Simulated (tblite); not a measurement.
```xyz
19
charge 0, multiplicity 1
C     3.6340   -0.0335    0.7561
C     3.1206   -0.0674   -0.3305
Si    2.2819   -0.1239   -1.9853
O     0.9994   -1.1298   -1.9933
C    -0.1006   -1.2417   -1.2263
C    -0.3599   -0.5473   -0.1302
C    -1.5970   -0.7212    0.6980
C    -2.3634    0.5661    0.7716
C    -2.6012    1.2293    1.8870
H     4.0897   -0.0034    1.7045
H     1.8758    1.2496   -2.3029
H     3.1041   -0.7883   -2.9867
H    -0.7768   -2.0038   -1.5997
H     0.3446    0.1994    0.2086
H    -1.3185   -1.0342    1.7081
H    -2.2250   -1.4976    0.2528
H    -2.7085    0.9481   -0.1802
H    -2.2603    0.8677    2.8435
H    -3.1487    2.1563    1.8973
```

Describe the molecule in this file.

The molecule is C7H10OSi. Its SMILES string is `C#C[SiH2]O/C=C/CC=C`. It has no ring. Among its groups: alkene, alkyne, Si–H bond, Si–O bond. The point group is C1. Coordination: 2 C linear; 1 Si tetrahedral; 1 O bent; 4 C trigonal planar; 1 C tetrahedral.

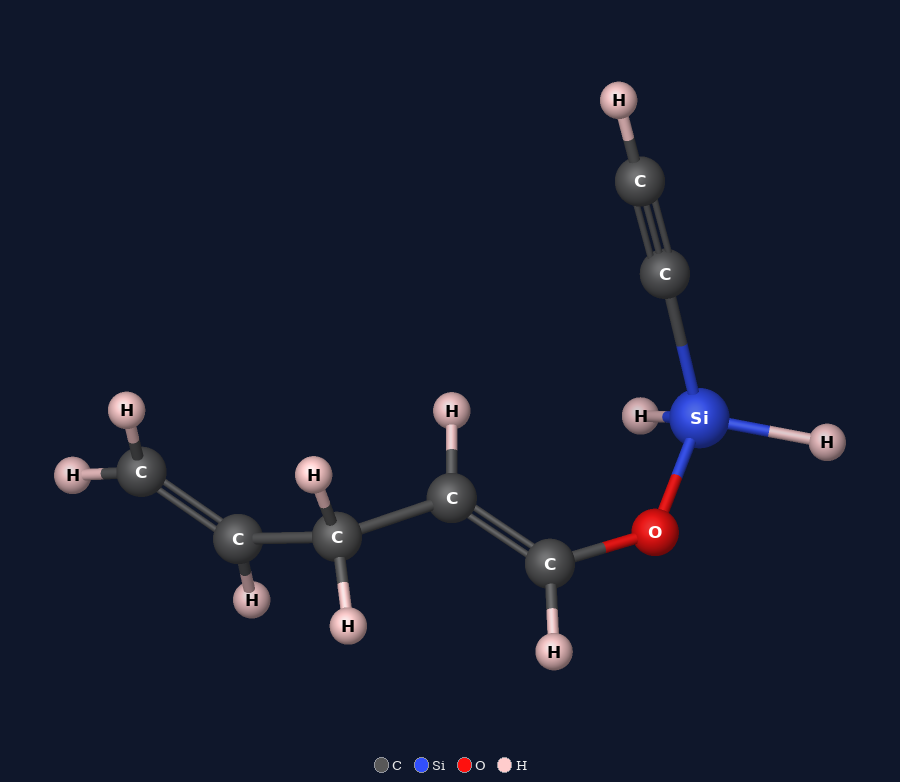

Simulated data, not a measurement (program: tblite).

Run time: the GFN2-xTB harmonic vibrations run behind this (19 atoms in its input) took 2.2 s on one thread of Intel Xeon at 2.7 GHz, with a peak memory of 0.18 GiB. The host was shared with other jobs, which can slow a run.
